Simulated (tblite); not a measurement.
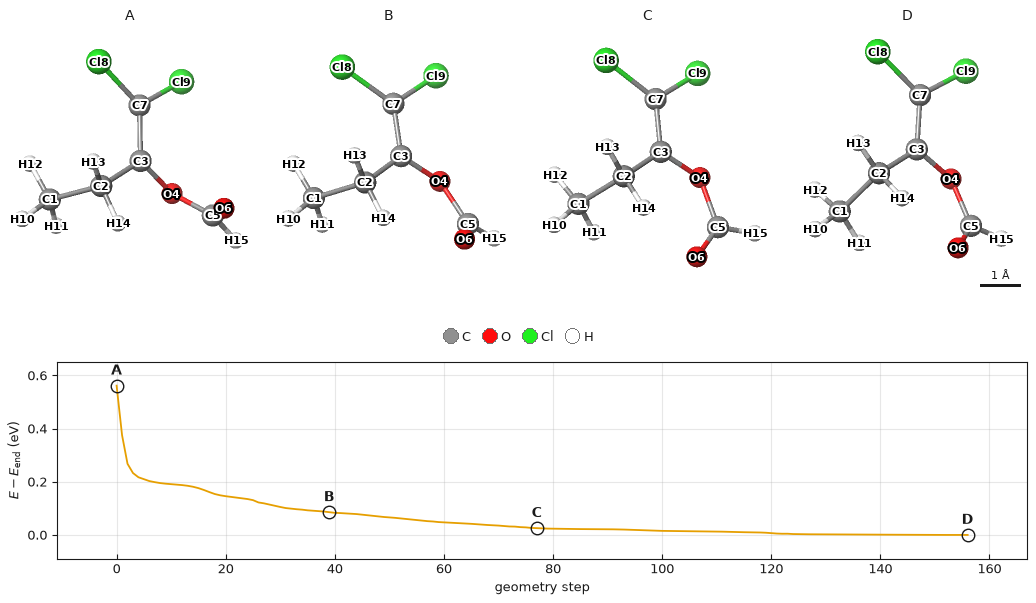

Frames of a relaxation of C5H6Cl2O2 (charge +1, multiplicity 2), marked on the history of the run. A ball-and-stick model, seen at a tilt.

Level of theory: GFN2-xTB geometry optimisation, gas phase (tblite). 

Describe the path.

O6 moves most after the best rigid fit: 1.52 Å. Largest moves by element: O 1.52 Å, H 0.88 Å, C 0.57 Å, Cl 0.41 Å. Near-neighbour distances that change, for instance: C3–C7 1.453 → 1.400 Å, C3–O4 1.395 → 1.346 Å, C5–O6 1.215 → 1.183 Å, C7–Cl8 1.718 → 1.686 Å. Among the angles between lasting bonds that change: C3–O4–C5 112.1° → 123.1°, H13–C2–H14 105.1° → 109.3°, C2–C3–O4 118.5° → 121.7°. Among other motions, groups turn about C3–O4 by about 40°, C2–C3 by about 30°. The energy falls by 0.562 eV in 156 geometry steps. From step 0 to 39: O6 moves most (0.91 Å), energy −0.476 eV. From step 39 to 77: O6 moves most (0.91 Å), energy −0.060 eV. From step 77 to 156: Cl8 moves most (0.44 Å), energy −0.026 eV.

```
step  E − E(0), eV
   0        0.0000
   1       -0.1864
   2       -0.2940
   3       -0.3288
   4       -0.3447
   5       -0.3518
   6       -0.3590
   7       -0.3631
   8       -0.3666
   9       -0.3690
  10       -0.3707
  18       -0.4078
  25       -0.4308
  33       -0.4650
  41       -0.4795
  48       -0.4922
  56       -0.5079
  64       -0.5186
  71       -0.5281
  79       -0.5379
  87       -0.5399
  95       -0.5430
 102       -0.5468
 110       -0.5489
 118       -0.5526
 125       -0.5587
 133       -0.5597
 141       -0.5608
 148       -0.5616
 156       -0.5617
```

Cost: the GFN2-xTB geometry optimisation behind this (15 atoms in its input) took 1.4 s of wall time on one thread of Arm Neoverse V1, with a peak memory of 0.18 GiB. The host was shared with other jobs.
